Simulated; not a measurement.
**Single-point calculation, with input and output: CsHO**

The run: single-point calculation of CsHO (6 atoms in the cell). Method and program: DFT, PBE, plane waves, PAW, no spin polarisation.

The structure was made by swapping elements on the sites of another compound; it need not be a known phase. Figures and captions count atoms from 1; the log counts them from 0 in places.

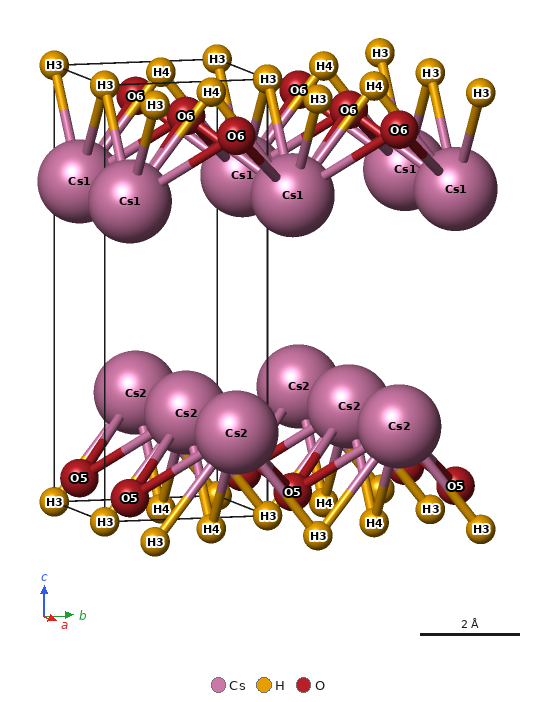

The input geometry (ball-and-stick view of the cell of the calculation, repeated 2 × 2 × 1, seen slightly off an axis; atoms are numbered from 1 in the order of the input).

## Key numbers

| quantity | value |
| --- | --- |
| outcome | converged |
| space group (tolerance 0.01 Å) | P4/nmm (129) |
| electrons treated | 32 |
| free energy | −12503.8499 eV |
| Fermi energy | 6.333 eV |
| gap on the k-point mesh | 0.58 eV |
| pressure | 0.01 GPa |
| largest force (length of the vector) | 0.002 eV/Å |
| hardware | 1 thread of AMD EPYC 7571, 32 GiB of memory available, shared host |
| wall time | 33 s |
| peak memory | 0.47 GiB |

Settings chosen away from the usual ones: scf.occupations.width removed; scf.occupations.method set to tetrahedron (from gaussian).

## Input
```yaml
crystal:
  lattice:
    - [3.4658355333, 0.0, 0.0]
    - [0.0, 3.4658355333, 0.0]
    - [0.0, 0.0, 8.9437573865]
  atoms:
    - { symbol: Cs, position: [0.5, 0.0, 0.7568241367] }
    - { symbol: Cs, position: [0.0, 0.5, 0.2431758633] }
    - { symbol: H, position: [0.0, 0.0, 0.0] }
    - { symbol: H, position: [0.5, 0.5, 0.0] }
    - { symbol: O, position: [0.5, 0.0, 0.0772131072] }
    - { symbol: O, position: [0.0, 0.5, 0.9227868928] }
basis:
  ecutwfc: 420
kpoints:
  mp_grid: { grid: [10, 10, 4] }
hamiltonian:
  xc: pbe
scf:
  occupations: { method: tetrahedron }
output:
  forces: true
  eigenvalues: true
  stress: true
```

Run as:
```bash
dft run input.yaml --threads 1 --pin off --max-ram 2560MiB --backend cpu --events-out ev --progress --plain --runs-dir out
```

## Output
```
Warning: output.forces, output.stress, relax.cell or npt_langevin: where a Kohn–Sham band that disperses or a degenerate level is filled in part under the method tetrahedron, the forces or the stress that this run publishes need not agree with its energy (scf.occupations.method in the input reference, under Limitations); prefer a smearing scheme for the forces or the stress
Engine: dft, x86_64-unknown-linux-gnu
Pseudopotentials: kind: paw
Pseudopotential: Cs, paw, valence charge 9, recommended cutoff 420 eV (normal), Cs.paw
Pseudopotential: H, paw, valence charge 1, recommended cutoff 420 eV (normal), H.paw
Pseudopotential: O, paw, valence charge 6, recommended cutoff 420 eV (normal), O.paw
Functional definition: PBE
  parameter kappa = 0.804
  parameter beta = 0.06672455060314922
  exchange = pbe_x(kappa = kappa, mu = beta*pi^2/3)
  correlation = pbe_c(beta = beta)
Crystal: 6 atoms, lattice volume = 107.433 Å³
Basis set: ecut = 420 eV, 2089 PW (Γ), exchange–correlation on 48×48×120 points (8 copies of the dense FFT grid, shifted against one another)
Bands: 22, of which v1, the nominal top of the filled ones, is band 16 counted from 1 (15 counted from 0)
Symmetry: 16 space group operations
Space group: P4/nmm (ITA 129), of the structure as read, at distance tolerance 4.8e-5 Å
k-points: 63 of 400
Non-local potential: Cs, projectors of the file, l = 0: 3, l = 1: 2, l = 2: 2, l = 3: 2
Non-local potential: H, projectors of the file, l = 0: 2, l = 1: 1
Non-local potential: O, projectors of the file, l = 0: 2, l = 1: 2, l = 2: 1
PAW form: soft (Blöchl's): semilocal exchange-correlation on the pseudo side does not see the compensation charge
PAW one-centre angular grid: Cs, 194 points (default); XC on 64 Gauss nodes
PAW one-centre angular grid: H, 110 points (default); XC on 64 Gauss nodes
PAW one-centre angular grid: O, 110 points (default); XC on 64 Gauss nodes
Initial density: superposition of atomic densities (neutral atoms: chi_scale 0, normalization atom), corrected by the library's trained network
Initial wavefunctions: pseudopotential atomic-orbital guess
Functional: x = pbe(κ = 0.804, μ = 0.2195149727645171), c = pbe(β = 0.06672455060314922)
SCF iter   1: F=—  HF=-12503.935968 eV  |F-HF|=—  |Δ(HF+E_count)|=         —  Δρ=9.90e-3  dr2=4.46e-1  ethr=1.77e-3  ⟨swp⟩=8.3  Hψ=7597  notcnv=0
preconditioner: auto → Resta (q_TF=auto, 2.230 Å⁻¹)  ε∞=3.6  [insulator: Δε(μ)=0.664 eV  Ē_g=12.451 eV  n_scr=18 (ndim 8)  ℏωp=20.3 eV  f_vac=0.147  ε∞_Penn≈3.6]
SCF iter   2: F=—  HF=-12503.859824 eV  |F-HF|=—  |Δ(HF+E_count)|=   7.61e-2  Δρ=7.47e-3  dr2=5.71e-2  ethr=1.39e-3  ⟨swp⟩=2.6  Hψ=2591  notcnv=0  defer=113
SCF iter   3: F=—  HF=-12503.850246 eV  |F-HF|=—  |Δ(HF+E_count)|=   9.58e-3  Δρ=2.05e-3  dr2=1.73e-2  ethr=1.79e-4  ⟨swp⟩=2.0  Hψ=2307  notcnv=0  defer=113
SCF iter   4: F=—  HF=-12503.848965 eV  |F-HF|=—  |Δ(HF+E_count)|=   1.28e-3  Δρ=1.02e-3  dr2=1.12e-3  ethr=5.41e-5  ⟨swp⟩=2.3  Hψ=2145  notcnv=0  defer=113
SCF iter   5: F=—  HF=-12503.849919 eV  |F-HF|=—  |Δ(HF+E_count)|=   9.54e-4  Δρ=2.44e-4  dr2=1.38e-4  ethr=3.50e-6  ⟨swp⟩=3.0  Hψ=2617  notcnv=0  defer=113
SCF iter   6: F=—  HF=-12503.850029 eV  |F-HF|=—  |Δ(HF+E_count)|=   1.10e-4  Δρ=8.41e-5  dr2=1.59e-5  ethr=4.30e-7  ⟨swp⟩=3.0  Hψ=2553  notcnv=0  defer=113
SCF iter   7: F=—  HF=-12503.849875 eV  |F-HF|=—  |Δ(HF+E_count)|=   1.54e-4  Δρ=1.48e-5  dr2=4.36e-7  ethr=4.96e-8  ⟨swp⟩=3.1  Hψ=2622  notcnv=0  defer=113
SCF iter   8: F=-12503.849875 eV  HF=-12503.849875 eV  |F-HF|=3.37e-9  |Δ(HF+E_count)|=   2.06e-7  Δρ=2.13e-6  dr2=8.95e-9  ethr=3.13e-10  ⟨swp⟩=7.5  Hψ=6126  notcnv=0
SCF 1 converged in 8 iterations: F = -12503.849875 eV  dr2 = 8.95e-9
  greatest PAW one-centre occupation: 0.928 electrons in one spin orbital (limit 2), on the Cs atom at site 1 (counted from 0), in its partial waves of l = 0
SCF converged after 8 iterations
Stability not checked: this state was not tested for a lower state beside it, because cold or Methfessel-Paxton smearing, or corrected tetrahedra, fill the levels in a way that the test cannot read (fill_not_monotonic; see scf.lower_state_search)
Free energy (F): -12503.849875 eV
Harris-Foulkes:  -12503.849875 eV  (|F-HF|=3.37e-9)
Internal energy: -12503.849875 eV  (E = F + TS)
E sigma→0 (E₀):  -12503.849875 eV
Fermi energy:    6.332705 eV
--- Per-component energies (eV) ---
  E_band       = -61.049062
  E_kinetic    = 655.133613
  E_local      = -2100.624537  (includes V_loc(G=0)·N_el)
  E_nonlocal   = 158.984557
  E_hartree    = 900.980284
  E_xc         = -514.512788
  E_vxc        = -465.395719  (∫ρ·V_xc dr)
  E_paw        = -10448.218508  (= ΣΔE_a)
  E_vpaw       = -111.107111  (= ΣTr[D̂ρ^β])
  E_aug_tail   = 0.003273  (compensation charges beyond the density's cutoff)
  E_ewald      = -1155.595770
  E_smearing   = -0.000000  (= −TS)
  E_closure    = -0.000000  (closes the sum)
  Σ components = -12503.849875   (vs F -12503.849875, Δ=0.00e0)
--- Forces (eV/Å), atoms counted from 1 ---
  atom   1  Cs     0.00000000     0.00000000    -0.00007104
  atom   2  Cs    -0.00000000     0.00000000     0.00007104
  atom   3  H      0.00000000     0.00000000     0.00000000
  atom   4  H     -0.00000000     0.00000000     0.00000000
  atom   5  O     -0.00000000     0.00000000    -0.00214894
  atom   6  O      0.00000000     0.00000000     0.00214894
  max |Σ_I F_I| component: 8.67e-19 eV/Å
--- Stress (GPa, compression-positive) ---
       -0.005496      -0.000000      -0.000000
       -0.000000      -0.005496       0.000000
       -0.000000       0.000000       0.037636
  P = ⅓ Tr σ = 0.0089 GPa (0.089 kbar)
--- Band table (eV; the first three rows and the last of 63) ---
  k-point 0: bands = ["-15.2909", "-15.1958", "-10.1069", "-8.7841", "-1.9578", "-1.8106", "-0.6922", "-0.6922", "-0.5982", "-0.5982", "3.5220", "4.8809", "4.8809", "5.8189", "6.3327", "6.3327", "6.9133", "7.2957", "9.4888", "10.0196", "10.4404", "10.7235"]
  k-point 1: bands = ["-15.2862", "-15.2008", "-10.1052", "-8.7847", "-2.1074", "-1.6509", "-0.6866", "-0.6866", "-0.6042", "-0.6042", "3.5378", "4.8833", "4.8833", "5.6737", "6.3313", "6.3313", "6.9153", "7.5890", "9.1633", "9.9488", "10.6104", "10.8227"]
  k-point 2: bands = ["-15.2810", "-15.2064", "-10.1035", "-8.7853", "-2.1888", "-1.5593", "-0.6799", "-0.6799", "-0.6112", "-0.6112", "3.5545", "4.8856", "4.8856", "5.5492", "6.3298", "6.3298", "6.9174", "7.9978", "8.7211", "9.8905", "10.8935", "10.9102"]
  k-point 62: bands = ["-14.3995", "-14.3995", "-9.1917", "-9.1917", "-3.0680", "-3.0680", "-2.8602", "-2.8602", "-1.2583", "-1.2583", "1.7291", "1.7291", "4.9030", "4.9030", "5.9052", "5.9052", "9.9363", "9.9363", "10.7150", "10.7150", "12.2183", "12.2183"]
```

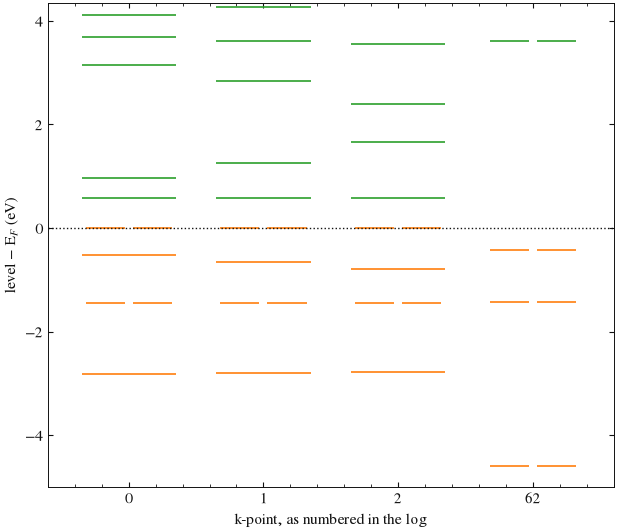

Kohn–Sham levels near the Fermi level (dotted) at the few k-points that the log prints; levels within 0.02 eV of each other stand side by side. Among these points the highest filled and lowest empty levels are 0.58 eV apart, which is the gap on the mesh.
